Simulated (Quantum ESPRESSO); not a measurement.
# MnIr: turning two sublattices against each other, part 2 of 3

Aim: the energy of MnIr as two sets of moments turn from parallel to opposed.

Quantum ESPRESSO 7.5; LDA; plane waves with GBRV 1.5 LDA potentials, no spin-orbit coupling.

So far, absolute magnetization (μB): step 2 (the collinear order that defines the sublattices) 5.92; step 3 (ferromagnetic, Kohn–Sham states 43, start moments [3.5, 3.5 …) 3.01.

## 4. Angle 0°, no penalty

The two sets tilt by half the angle to either side of z. A collinear state is stationary and needs no penalty.

Input file pw.in:

```
&CONTROL
  calculation = 'scf'
  prefix = 'pwscf'
  outdir = './tmp'
  pseudo_dir = './pseudo'
  disk_io = 'nowf'
/
&SYSTEM
  ibrav = 0
  nat = 4
  ntyp = 2
  ecutwfc = 34
  ecutrho = 238
  nbnd = 78
  occupations = 'smearing'
  smearing = 'fd'
  degauss = 0.00999582
  noncolin = .true.
  starting_magnetization(1) = 0.1793
  angle1(1) = 0
  angle2(1) = 0
  starting_magnetization(2) = 0
/
&ELECTRONS
  conv_thr = 4d-08
  electron_maxstep = 150
  mixing_beta = 0.3
/
ATOMIC_SPECIES
Mn     54.9380 mn_lda_v1.5.uspp.F.UPF
Ir    192.2170 ir_lda_v1.2.uspp.F.UPF
CELL_PARAMETERS bohr
  10.3023961929    0.0000000000    0.0000000000
   5.1511980965    5.1511980965    0.0000000000
   0.0000000000    0.0000000000    6.8842722720
ATOMIC_POSITIONS crystal
Mn      0.0000000000    0.5000000000    0.5000000000
Mn      0.5000000000    0.5000000000    0.5000000000
Ir      0.0000000000    0.0000000000    0.0000000000
Ir      0.5000000000    0.0000000000    0.0000000000
K_POINTS automatic
3 6 6 0 0 0
```

The run is started by

```
OMP_NUM_THREADS=1 mpirun -n 4 pw.x -nk 4 -in pw.in > pw.out
```

Log:

```text
[banner, memory and clock lines left out]
Program PWSCF v.7.5 starts

     Found identity + ( -0.5000  0.0000  0.0000) symmetry
     This is a supercell, fractional translations are disabled
     Message from routine setup:
     using ibrav=0 with symmetry is DISCOURAGED, use correct ibrav instead

     bravais-lattice index     =            0
     lattice parameter (alat)  =      10.3024  a.u.
     unit-cell volume          =     365.3462 (a.u.)^3
     number of atoms/cell      =            4
     number of atomic types    =            2
     number of electrons       =        60.00
     number of Kohn-Sham states=           78
     kinetic-energy cutoff     =      34.0000  Ry
     charge density cutoff     =     238.0000  Ry
     scf convergence threshold =      4.0E-08
     mixing beta               =       0.3000
     number of iterations used =            8  plain     mixing
     Exchange-correlation= SLA  PZ   NOGX NOGC
                           (   1   1   0   0   0   0   0)
     Noncollinear calculation without spin-orbit

     [... lines left out ...]
     PseudoPot. # 1 for Mn read from file:
     mn_lda_v1.5.uspp.F.UPF
     Pseudo is Ultrasoft + core correction, Zval = 15.0

     PseudoPot. # 2 for Ir read from file:
     ir_lda_v1.2.uspp.F.UPF
     Pseudo is Ultrasoft + core correction, Zval = 15.0

     atomic species   valence    mass     pseudopotential
     Mn               15.00    54.93800     Mn( 1.00)
     Ir               15.00   192.21700     Ir( 1.00)

     16 Sym. Ops., with inversion, found

   Cartesian axes

     site n.     atom                  positions (alat units)
         1        Mn     tau(   1) = (   0.2500000   0.2500000   0.3341102  )
         2        Mn     tau(   2) = (   0.7500000   0.2500000   0.3341102  )
         3        Ir     tau(   3) = (   0.0000000   0.0000000   0.0000000  )
         4        Ir     tau(   4) = (   0.5000000   0.0000000   0.0000000  )

     number of k points=    24  Fermi-Dirac smearing, width (Ry)=  0.0100

     Dense  grid:    22661 G-vectors     FFT dimensions: (  54,  36,  36)

     Smooth grid:     9785 G-vectors     FFT dimensions: (  40,  27,  25)

     Check: negative core charge=   -0.000022
     Generating pointlists ...
     new r_m :   0.2007 (alat units)  2.0673 (a.u.) for type    1
     new r_m :   0.2007 (alat units)  2.0673 (a.u.) for type    2

     Initial potential from superposition of free atoms

     starting charge      57.9998, renormalised to      60.0000

     negative rho (up, down):  7.335E-01 0.000E+00

     atom number    1 relative position :    0.2500   0.2500   0.3341
     charge :    13.850986  (integrated on a sphere of radius 0.201)
     magnetization :          0.000000    0.000000    2.435965
     magnetization/charge:    0.000000    0.000000    0.175869
     polar coord.: r, theta, phi [deg] :     2.435965    0.000000  360.000000

     atom number    2 relative position :    0.7500   0.2500   0.3341
     charge :    13.850986  (integrated on a sphere of radius 0.201)
     magnetization :          0.000000    0.000000    2.435965
     magnetization/charge:    0.000000    0.000000    0.175869
     polar coord.: r, theta, phi [deg] :     2.435965    0.000000  360.000000

     atom number    3 relative position :    0.0000   0.0000   0.0000
     charge :    13.309598  (integrated on a sphere of radius 0.201)
     magnetization :          0.000000    0.000000    0.049666
     magnetization/charge:    0.000000    0.000000    0.003732
     polar coord.: r, theta, phi [deg] :     0.049666    0.000000  360.000000

     atom number    4 relative position :    0.5000   0.0000   0.0000
     charge :    13.309598  (integrated on a sphere of radius 0.201)
     magnetization :          0.000000    0.000000    0.049666
     magnetization/charge:    0.000000    0.000000    0.003732
     polar coord.: r, theta, phi [deg] :     0.049666    0.000000  360.000000

     Starting wfcs are  100 randomized atomic wfcs

     Self-consistent Calculation

     iteration #  1     ecut=    34.00 Ry     beta= 0.30
     Davidson diagonalization with overlap
     ethr =  1.00E-02,  avg # of iterations =  2.1

     negative rho (up, down):  6.632E-01 0.000E+00

     total energy              =    -785.84096961 Ry
     estimated scf accuracy    <       3.93114544 Ry

     total magnetization       =     0.00     0.00     2.62 Bohr mag/cell
     absolute magnetization    =     3.25 Bohr mag/cell

     [... further iterations left out ...]

     iteration # 17     ecut=    34.00 Ry     beta= 0.30
     Davidson diagonalization with overlap
     ethr =  3.01E-10,  avg # of iterations =  3.5

     negative rho (up, down):  6.102E-01 0.000E+00

     atom number    1 relative position :    0.2500   0.2500   0.3341
     charge :    13.671202  (integrated on a sphere of radius 0.201)
     magnetization :          0.000000   -0.000000    1.350916
     magnetization/charge:    0.000000   -0.000000    0.098815
     polar coord.: r, theta, phi [deg] :     1.350916    0.000000  360.000000

     atom number    2 relative position :    0.7500   0.2500   0.3341
     charge :    13.671202  (integrated on a sphere of radius 0.201)
     magnetization :         -0.000000   -0.000000    1.350916
     magnetization/charge:   -0.000000   -0.000000    0.098815
     polar coord.: r, theta, phi [deg] :     1.350916    0.000000  360.000000

     atom number    3 relative position :    0.0000   0.0000   0.0000
     charge :    12.568757  (integrated on a sphere of radius 0.201)
     magnetization :         -0.000000    0.000000   -0.070070
     magnetization/charge:   -0.000000    0.000000   -0.005575
     polar coord.: r, theta, phi [deg] :     0.070070  180.000000  360.000000

     atom number    4 relative position :    0.5000   0.0000   0.0000
     charge :    12.568769  (integrated on a sphere of radius 0.201)
     magnetization :          0.000000    0.000000   -0.070069
     magnetization/charge:    0.000000    0.000000   -0.005575
     polar coord.: r, theta, phi [deg] :     0.070069  180.000000  360.000000

     End of self-consistent calculation

     [... lines left out ...]
     the Fermi energy is    20.2307 ev

!    total energy              =    -786.15610353 Ry
     estimated scf accuracy    <       0.00000003 Ry
     smearing contrib. (-TS)   =      -0.02679337 Ry
     internal energy E=F+TS    =    -786.12931016 Ry

     The total energy is F=E-TS. E is the sum of the following terms:
     one-electron contribution =    -198.41781214 Ry
     hartree contribution      =     142.16490872 Ry
     xc contribution           =    -152.68570830 Ry
     ewald contribution        =    -577.19069844 Ry

     total magnetization       =     0.00    -0.00     2.60 Bohr mag/cell
     absolute magnetization    =     3.01 Bohr mag/cell

     convergence has been achieved in  17 iterations
```

It took 48 s on 4 MPI ranks of Arm Neoverse V1, shared host; peak memory 0.45 GiB.

Spin moment in the atom's sphere by atom:

```
atom  x (μB)  y (μB)  z (μB)  size
 Mn1    0.00    0.00    1.35  1.35
 Mn2    0.00    0.00    1.35  1.35
 Ir3    0.00    0.00   -0.07  0.07
 Ir4    0.00    0.00   -0.07  0.07
```

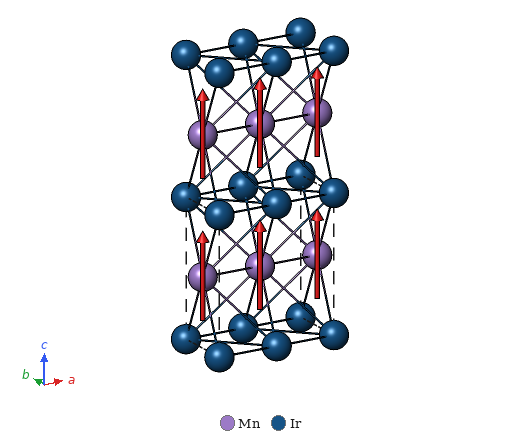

Spin moment in the atom's sphere as arrows, the longest 1.35 μB. 1×1×2 cells are drawn. Some periodic images of atoms are drawn too.

Read from the output:

| Item | Value |
| --- | --- |
| smearing term TS | 0.3645 eV |
| magnetization | 0, 0, 2.601 μB |
| absolute magnetization | 3.009 μB |
| final state | ferromagnetic |

## 5. Angle 30°, lambda 2 Ry

A penalty pulls the polar angle of each moment to the typed one; its size and its azimuth are free.

Edit pw.in of step 4 so:

```diff
@@ -10,3 +10,3 @@
   nat = 4
-  ntyp = 2
+  ntyp = 3
   ecutwfc = 34
@@ -19,5 +19,12 @@
   starting_magnetization(1) = 0.1793
-  angle1(1) = 0
+  angle1(1) = 15
   angle2(1) = 0
-  starting_magnetization(2) = 0
+  starting_magnetization(2) = 0.1793
+  angle1(2) = 15
+  angle2(2) = 180
+  starting_magnetization(3) = 0.0047
+  angle1(3) = 180
+  angle2(3) = 0
+  constrained_magnetization = 'atomic direction'
+  lambda = 2
 /
@@ -29,3 +36,4 @@
 ATOMIC_SPECIES
-Mn     54.9380 mn_lda_v1.5.uspp.F.UPF
+Mn1    54.9380 mn_lda_v1.5.uspp.F.UPF
+Mn2    54.9380 mn_lda_v1.5.uspp.F.UPF
 Ir    192.2170 ir_lda_v1.2.uspp.F.UPF
@@ -36,4 +44,4 @@
 ATOMIC_POSITIONS crystal
-Mn      0.0000000000    0.5000000000    0.5000000000
-Mn      0.5000000000    0.5000000000    0.5000000000
+Mn1     0.0000000000    0.5000000000    0.5000000000
+Mn2     0.5000000000    0.5000000000    0.5000000000
 Ir      0.0000000000    0.0000000000    0.0000000000
```

Log:

```text
     [... lines left out ...]
Program PWSCF v.7.5 starts
     [... lines left out ...]
     number of atoms/cell      =            4
     [... lines left out ...]
     number of electrons       =        60.00
     number of Kohn-Sham states=           78
     kinetic-energy cutoff     =      34.0000  Ry
     charge density cutoff     =     238.0000  Ry
     scf convergence threshold =      4.0E-08
     [... lines left out ...]
     Noncollinear calculation without spin-orbit
     [... lines left out ...]
      4 Sym. Ops., with inversion, found ( 2 have fractional translation)
     [... lines left out ...]
     number of k points=    40  Fermi-Dirac smearing, width (Ry)=  0.0100
     [... lines left out ...]
     iteration # 21     ecut=    34.00 Ry     beta= 0.30
     [... lines left out ...]
     constraint energy (Ry) =      0.00029945
     atom number    1 relative position :    0.2500   0.2500   0.3341
     [... lines left out ...]
     magnetization :          0.505814    0.000000    1.674376
     [... lines left out ...]
     atom number    2 relative position :    0.7500   0.2500   0.3341
     [... lines left out ...]
     magnetization :         -0.505847    0.000000    1.674480
     [... lines left out ...]
     atom number    3 relative position :    0.0000   0.0000   0.0000
     [... lines left out ...]
     magnetization :          0.000003    0.000000   -0.062176
     [... lines left out ...]
     atom number    4 relative position :    0.5000   0.0000   0.0000
     [... lines left out ...]
     magnetization :          0.000003   -0.000000   -0.062176
     [... lines left out ...]
     the Fermi energy is    20.2480 ev
!    total energy              =    -786.15845354 Ry
     estimated scf accuracy    <          3.1E-09 Ry
     smearing contrib. (-TS)   =      -0.02639060 Ry
     [... lines left out ...]
     total magnetization       =    -0.00     0.00     3.28 Bohr mag/cell
     absolute magnetization    =     3.88 Bohr mag/cell
     [... lines left out ...]
     convergence has been achieved in  21 iterations
```

Elapsed: 96 s, on 4 MPI ranks; peak memory 0.53 GiB.

Spin moment in the atom's sphere by atom:

```
atom  x (μB)  y (μB)  z (μB)  size
 Mn1    0.51    0.00    1.67  1.75
 Mn2   -0.51    0.00    1.67  1.75
 Ir3    0.00    0.00   -0.06  0.06
 Ir4    0.00    0.00   -0.06  0.06
```

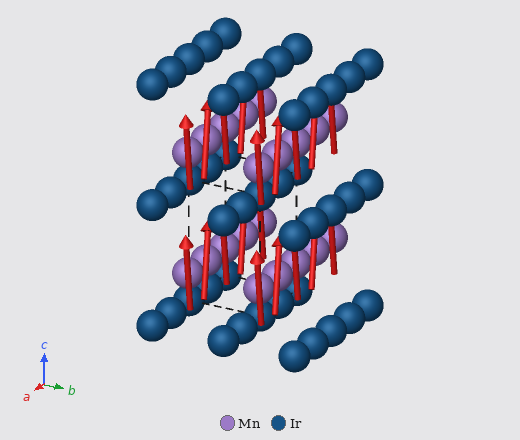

Spin moment in the atom's sphere as arrows, the longest 1.75 μB. 2×2×2 cells are drawn. Some periodic images of atoms are drawn too.

Read from the output:

```yaml
smearing_term_ts: 0.3591 eV
magnetization: 0, 0, 3.281 μB
absolute_magnetization: 3.878 μB
penalty_energy: 4.074 meV
final_state: non-collinear
```

## 6. Angle 60°, lambda 2 Ry

Edit pw.in of step 5 so:

```diff
@@ -19,8 +19,8 @@
   starting_magnetization(1) = 0.1793
-  angle1(1) = 15
+  angle1(1) = 30
   angle2(1) = 0
   starting_magnetization(2) = 0.1793
-  angle1(2) = 15
+  angle1(2) = 30
   angle2(2) = 180
-  starting_magnetization(3) = 0.0047
+  starting_magnetization(3) = 0.004
   angle1(3) = 180
```

Log:

```text
     [... lines left out ...]
Program PWSCF v.7.5 starts
     [... lines left out ...]
     number of atoms/cell      =            4
     [... lines left out ...]
     number of electrons       =        60.00
     number of Kohn-Sham states=           78
     kinetic-energy cutoff     =      34.0000  Ry
     charge density cutoff     =     238.0000  Ry
     scf convergence threshold =      4.0E-08
     [... lines left out ...]
     Noncollinear calculation without spin-orbit
     [... lines left out ...]
      4 Sym. Ops., with inversion, found ( 2 have fractional translation)
     [... lines left out ...]
     number of k points=    40  Fermi-Dirac smearing, width (Ry)=  0.0100
     [... lines left out ...]
     iteration # 19     ecut=    34.00 Ry     beta= 0.30
     [... lines left out ...]
     constraint energy (Ry) =      0.00046799
     atom number    1 relative position :    0.2500   0.2500   0.3341
     [... lines left out ...]
     magnetization :          1.177408   -0.000000    1.942769
     [... lines left out ...]
     atom number    2 relative position :    0.7500   0.2500   0.3341
     [... lines left out ...]
     magnetization :         -1.177379    0.000000    1.942816
     [... lines left out ...]
     atom number    3 relative position :    0.0000   0.0000   0.0000
     [... lines left out ...]
     magnetization :          0.000001    0.000000   -0.047820
     [... lines left out ...]
     atom number    4 relative position :    0.5000   0.0000   0.0000
     [... lines left out ...]
     magnetization :          0.000002   -0.000000   -0.047820
     [... lines left out ...]
     the Fermi energy is    20.2896 ev
!    total energy              =    -786.16704668 Ry
     estimated scf accuracy    <       0.00000002 Ry
     smearing contrib. (-TS)   =      -0.02103610 Ry
     [... lines left out ...]
     total magnetization       =     0.00    -0.00     3.87 Bohr mag/cell
     absolute magnetization    =     5.04 Bohr mag/cell
     [... lines left out ...]
     convergence has been achieved in  19 iterations
```

It took 81 s on 4 MPI ranks; peak memory 0.55 GiB; 5.4 min of CPU time.

This step gave:

| Quantity | Value |
| --- | --- |
| smearing term TS | 0.2862 eV |
| magnetization | 0, 0, 3.87 μB |
| absolute magnetization | 5.036 μB |
| penalty energy | 6.367 meV |
| final state | non-collinear |
| largest moment | 2.272 μB |

## 7. Angle 180°, no penalty

Edit pw.in of step 6 so:

```diff
@@ -19,12 +19,8 @@
   starting_magnetization(1) = 0.1793
-  angle1(1) = 30
+  angle1(1) = 90
   angle2(1) = 0
   starting_magnetization(2) = 0.1793
-  angle1(2) = 30
+  angle1(2) = 90
   angle2(2) = 180
-  starting_magnetization(3) = 0.004
-  angle1(3) = 180
-  angle2(3) = 0
-  constrained_magnetization = 'atomic direction'
-  lambda = 2
+  starting_magnetization(3) = 0
 /
```

Log:

```text
     [... lines left out ...]
Program PWSCF v.7.5 starts
     [... lines left out ...]
     number of atoms/cell      =            4
     [... lines left out ...]
     number of electrons       =        60.00
     number of Kohn-Sham states=           78
     kinetic-energy cutoff     =      34.0000  Ry
     charge density cutoff     =     238.0000  Ry
     scf convergence threshold =      4.0E-08
     [... lines left out ...]
     Noncollinear calculation without spin-orbit
     [... lines left out ...]
      8 Sym. Ops., with inversion, found ( 4 have fractional translation)
     [... lines left out ...]
     number of k points=    32  Fermi-Dirac smearing, width (Ry)=  0.0100
     [... lines left out ...]
     iteration # 15     ecut=    34.00 Ry     beta= 0.30
     [... lines left out ...]
     atom number    1 relative position :    0.2500   0.2500   0.3341
     [... lines left out ...]
     magnetization :          2.688437    0.000000    0.000000
     [... lines left out ...]
     atom number    2 relative position :    0.7500   0.2500   0.3341
     [... lines left out ...]
     magnetization :         -2.688452    0.000000    0.000000
     [... lines left out ...]
     atom number    3 relative position :    0.0000   0.0000   0.0000
     [... lines left out ...]
     magnetization :         -0.000003    0.000000    0.000000
     [... lines left out ...]
     atom number    4 relative position :    0.5000   0.0000   0.0000
     [... lines left out ...]
     magnetization :          0.000001   -0.000000   -0.000000
     [... lines left out ...]
     the Fermi energy is    20.3232 ev
!    total energy              =    -786.20308130 Ry
     estimated scf accuracy    <          9.4E-09 Ry
     smearing contrib. (-TS)   =      -0.01106803 Ry
     [... lines left out ...]
     total magnetization       =    -0.00    -0.00     0.00 Bohr mag/cell
     absolute magnetization    =     5.92 Bohr mag/cell
     convergence has been achieved in  15 iterations
```

Run time: 55 s. Hardware: 4 MPI ranks; peak memory 0.49 GiB.

This step gave:

```yaml
smearing_term_ts: 0.1506 eV
magnetization: 0, 0, 0 μB
absolute_magnetization: 5.921 μB
final_state: antiferromagnetic
largest_moment: 2.688 μB
```

(Continued in part 3 of 3.)

[Logs and program files are shortened in this print: banners, set-up blocks, solver, clock and traceback lines can be left out without a mark of their own.]

[Logs are printed without paths, hosts, clocks, repeated set-up lines and the standing remarks that a program may print on its own settings, such as how far it seeks lower states.]

[Hosts, paths, dates, database ids (printed as entryN), source tags and the programs' standing remarks are cut or masked in the printed files.]

[Where a cell is said to come from a database of computed structures, the database is the Materials Project.]
